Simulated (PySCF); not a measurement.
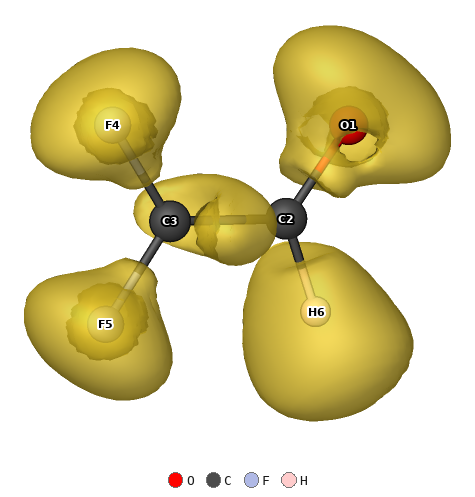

*C2HF2O (SMILES O=C[C](F)F) (doublet). Isosurface of the ELF at 0.75 (yellow), seen at a tilt. Core shells and regions of very low density are left out.*

Geometry: GFN2-xTB.

These are results of UKS B3LYP, pcH-1 on C F H O, non-relativistic, mean-field spin-orbit, GIAO (PySCF 2.14.0, density-fitted response routines), not measurements.

```xyz
6

O     1.6859    0.1617   -0.5523
C     0.7360   -0.1649    0.1414
C    -0.6134    0.1487   -0.1413
F    -1.0429    0.8278   -1.1765
F    -1.6099   -0.2241    0.6352
H     0.8474   -0.7472    1.0720
```

Question: Where are the electrons localised?

Answer: At this value the surface marks out one region between bonded C–C atoms (shared pairs), one region around a hydrogen nucleus, two regions on F in which the atom's valence shell and bonds are merged and one region on O in which the atom's valence shell and bonds are merged.

Values along some short contacts:
C–O (1.22 Å): the ELF peaks at about 0.85 between the atoms: a multiple bond. C–F (1.31 Å): the ELF peaks at about 0.85 between the atoms, as expected for a polar covalent bond.

Run time: the PySCF run behind this (6 atoms in its input) took 9.4 s (wall time) on one thread of Arm Neoverse V2, with a peak memory of 0.46 GiB. The host was shared, so the time is rough.
